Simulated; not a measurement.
# Single-point calculation, with input and output: Ge

- system: Ge (1 atom in the cell)
- method: DFT, LDA, PAW with the program's default frozen-core files, scalar-relativistic, no spin polarisation

Its volume is 0.60 times that of the source entry. It belongs to a series of runs on one base structure; here: volume scaled by 0.6, to set the pressure. Figures and captions count atoms from 1; the log counts them from 0 in places.

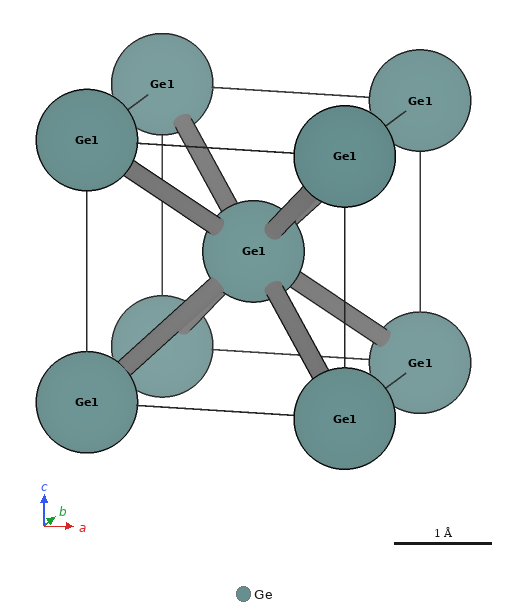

Fig. 1: The input geometry (ball-and-stick view of the cell 2 times as large as that of the calculation, set on its symmetry axes, seen slightly off an axis; atoms are numbered from 1 in the order of the input). An atom can appear more than once, as a periodic image.

**Input file**
```yaml
crystal:
  lattice:
    - [-1.3888579661, 1.3888579661, 1.3888579661]
    - [1.3888579661, -1.3888579661, 1.3888579661]
    - [1.3888579661, 1.3888579661, -1.3888579661]
  atoms:
    - { symbol: Ge, position: [0.0, 0.0, 0.0] }
kpoints:
  mp_grid: { grid: [19, 19, 19] }
scf:
  occupations: { method: fermi_dirac, width: 0.08 }
hamiltonian:
  xc: lda
  pseudopotentials: { kind: paw }
output:
  forces: true
  stress: true
  eigenvalues: true
  write_density: true
  write_potential: true
  elf: true
  volumetric_format: npy
```

Command:
```bash
dft run input.yaml --threads 1 --pin off --max-ram 3584MiB --backend cpu --events-out ev --progress --plain --runs-dir out
```

**The program's output**
```
Engine: dft, aarch64-unknown-linux-gnu
Pseudopotentials: kind: paw
Pseudopotential: Ge, paw, valence charge 14, recommended cutoff 420 eV (normal), Ge.paw
Functional definition: SPW92
  exchange = slater_x
  correlation = pw_c
Crystal: 1 atoms, lattice volume = 10.716 Å³
Basis set: ecut = 420 eV, 201 PW (Γ)
Bands: 11, of which v1, the nominal top of the filled ones, is band 7 counted from 1 (6 counted from 0)
Symmetry: 48 space group operations
Space group: Im-3m (ITA 229), of the structure as read, at distance tolerance 2.2e-5 Å
k-points: 220 of 6859
Non-local potential: Ge, projectors of the file, l = 0: 2, l = 1: 2, l = 2: 3, l = 3: 1
PAW form: soft (Blöchl's): semilocal exchange-correlation on the pseudo side does not see the compensation charge
PAW frozen core: Ge, regenerated for the run's functional, and the local potential with it (the file was generated under x = pbe(κ = 0.804, μ = 0.2195149727645171), c = pbe(β = 0.06672455060314922))
PAW one-centre angular grid: Ge, 590 points (default); XC on 64 Gauss nodes
Initial density: superposition of atomic densities (neutral atoms: chi_scale 0, normalization atom), corrected by the library's trained network
Initial wavefunctions: pseudopotential atomic-orbital guess
Functional: x = slater, c = lda
SCF iter   1: F=—  HF=-4213.643600 eV  |F-HF|=—  |Δ(HF+E_count)|=         —  Δρ=7.46e-3  dr2=1.75e-3  ethr=1.77e-3  ⟨swp⟩=5.0  Hψ=12887  notcnv=0
preconditioner: auto → none  [metal: Δε(μ)=0.034 eV  Ē_g=31.695 eV  σ=0.080 eV  W_gap=0.11  n_scr=0 (ndim 8)  ℏωp=42.4 eV  f_vac=0.000  D(μ)=0.38/eV (n_scr^D=0)]
SCF iter   2: F=—  HF=-4213.641125 eV  |F-HF|=—  |Δ(HF+E_count)|=   2.48e-3  Δρ=2.28e-3  dr2=1.51e-4  ethr=1.25e-5  ⟨swp⟩=2.0  Hψ=6210  notcnv=0  defer=17
SCF iter   3: F=—  HF=-4213.641093 eV  |F-HF|=—  |Δ(HF+E_count)|=   3.23e-5  Δρ=9.13e-4  dr2=2.41e-5  ethr=1.08e-6  ⟨swp⟩=1.0  Hψ=2372  notcnv=0  defer=17
SCF iter   4: F=—  HF=-4213.641088 eV  |F-HF|=—  |Δ(HF+E_count)|=   5.21e-6  Δρ=2.58e-5  dr2=2.95e-8  ethr=1.72e-7  ⟨swp⟩=1.0  Hψ=2372  notcnv=0  defer=18
iter 5 did not close the SCF: its close was put off for the readings that it lacked (scf_convergence_deferred on its scf_iter line)
SCF iter   5: F=-4213.641088 eV  HF=-4213.641088 eV  |F-HF|=2.93e-9  |Δ(HF+E_count)|=   4.29e-9  Δρ=6.65e-6  dr2=1.66e-9  ethr=2.11e-10  ⟨swp⟩=2.0  Hψ=3913  notcnv=0  defer=18
SCF iter   6: F=-4213.641088 eV  HF=-4213.641088 eV  |F-HF|=6.37e-12  |Δ(HF+E_count)|=   1.19e-9  Δρ=6.39e-7  dr2=8.27e-12  ethr=1.19e-11  ⟨swp⟩=3.6  Hψ=10955  notcnv=0
SCF 1 converged in 6 iterations: F = -4213.641088 eV  dr2 = 8.27e-12
  greatest PAW one-centre occupation: 0.999 electrons in one spin orbital (limit 2), on the Ge atom at site 0 (counted from 0), in its partial waves of l = 2
SCF converged after 6 iterations
Free energy (F): -4213.641088 eV
Harris-Foulkes:  -4213.641088 eV  (|F-HF|=6.37e-12)
Internal energy: -4213.633330 eV  (E = F + TS)
E sigma→0 (E₀):  -4213.637209 eV
Entropy (-TS):   -0.007758 eV (-7.758 meV/atom)
Fermi energy:    21.943250 eV
--- Per-component energies (eV) ---
  E_band       = 21.602028
  E_kinetic    = 123.241409
  E_local      = -1645.876644  (includes V_loc(G=0)·N_el)
  E_nonlocal   = 423.073652
  E_hartree    = 753.760614
  E_xc         = -81.097238
  E_vxc        = -72.619409  (∫ρ·V_xc dr)
  E_paw        = -1939.800948  (= ΣΔE_a)
  E_vpaw       = -313.738351  (= ΣTr[D̂ρ^β])
  E_aug_tail   = 0.000193  (compensation charges beyond the density's cutoff)
  E_ewald      = -1848.842693
  E_core_change = 1.908326  (= ΣΔE_core)
  E_smearing   = -0.007758  (= −TS)
  E_closure    = 0.000000  (closes the sum)
  Σ components = -4213.641088   (vs F -4213.641088, Δ=0.00e0)
--- Forces (eV/Å), atoms counted from 1 ---
  atom   1  Ge     0.00000000     0.00000000     0.00000000
  max |Σ_I F_I| component: 4.03e-31 eV/Å
--- Stress (GPa, compression-positive) ---
      128.066993       0.000000      -0.000000
       -0.000000     128.066993       0.000000
        0.000000       0.000000     128.066993
  P = ⅓ Tr σ = 128.0670 GPa (1280.670 kbar)
--- Band table (eV; the first three rows and the last of 220) ---
  k-point 0: bands = ["-3.7973", "-3.7973", "-3.7973", "-3.4062", "-3.4062", "2.5337", "38.6732", "38.6732", "38.6732", "42.0249", "42.0249"]
  k-point 1: bands = ["-3.8022", "-3.7938", "-3.7808", "-3.4112", "-3.4062", "2.6451", "37.1207", "37.7261", "38.3163", "40.4011", "40.5180"]
  k-point 2: bands = ["-3.8162", "-3.7856", "-3.7329", "-3.4248", "-3.4062", "2.9808", "34.0315", "36.1217", "37.3407", "38.9264", "39.5596"]
  k-point 219: bands = ["-4.0115", "-4.0076", "-3.2271", "-3.2271", "-3.2246", "19.9001", "20.7140", "20.7140", "24.7143", "25.8081", "26.3917"]
```

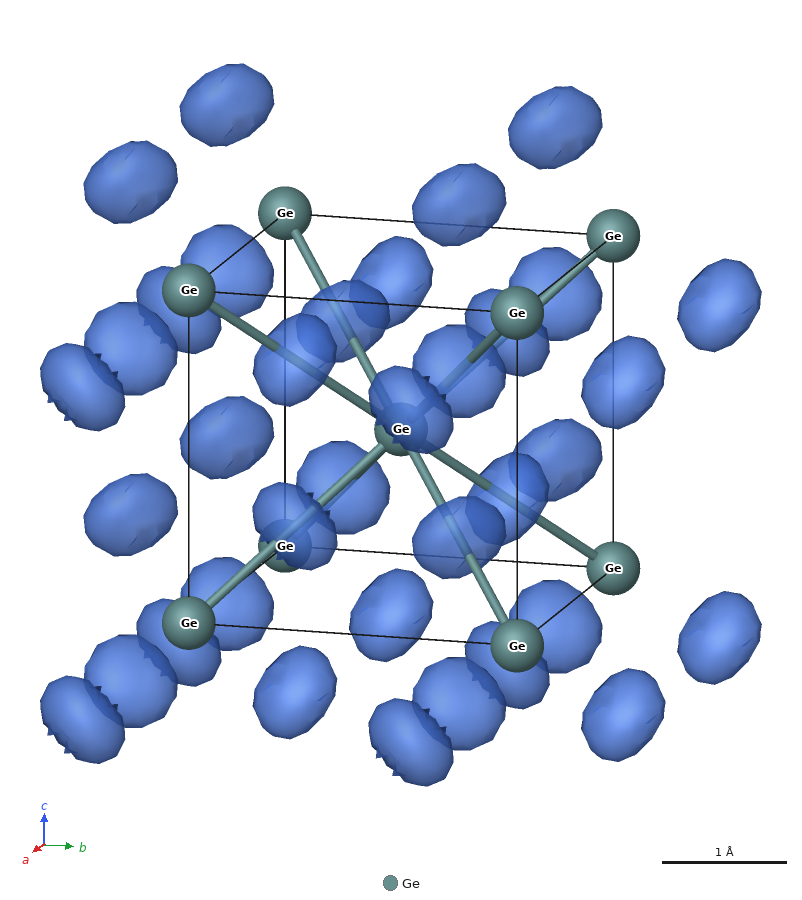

Fig. 2: Isosurface of the electron localisation function at 0.45 (blue), seen slightly off an axis. Core shells and regions of very low density are left out. Sticks mark near contacts. The outline is the cell set on symmetry axes. The ELF exceeds this value in eight regions between bonded Ge–Ge atoms (shared pairs), counted in one cell of 2 atoms. Along the contacts the grid gives the following. Core electrons are frozen (PAW), so the fields are smoothed inside the atomic spheres.

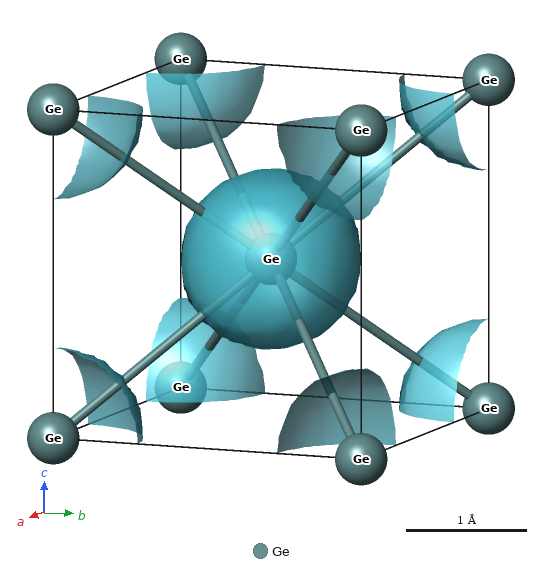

Fig. 3: Isosurface of the valence pseudo-density at 1 e/Å³ (cyan), seen slightly off an axis. Sticks mark near contacts. The outline is the cell set on symmetry axes. At this value the density breaks into separate islands; it holds about 70 % of the electrons treated as valence (semicore included). It is pinched off along the Ge–Ge (2.41 Å) contacts. On the grid the lowest density along these lines, outside the cores, is 0.49 e/Å³ (Ge–Ge, 2.41 Å).

**Results in brief**

```json
{"quantity": "outcome", "value": "converged"}
{"quantity": "space group (tolerance 0.01 Å)", "value": "Im-3m (229)"}
{"quantity": "electrons treated", "value": "14"}
{"quantity": "free energy", "value": "−4213.6411 eV"}
{"quantity": "Fermi energy", "value": "21.943 eV"}
{"quantity": "pressure", "value": "128.07 GPa"}
{"quantity": "largest force (length of the vector)", "value": "under 0.001 eV/Å"}
{"quantity": "hardware", "value": "1 thread of Arm Neoverse V1, 24 GiB of memory available, shared host"}
{"quantity": "wall time", "value": "2.5 s"}
{"quantity": "peak memory", "value": "0.29 GiB"}
```

**Remarks**

The cell is under a pressure of 128 GPa at this level, so it is not at its equilibrium volume.
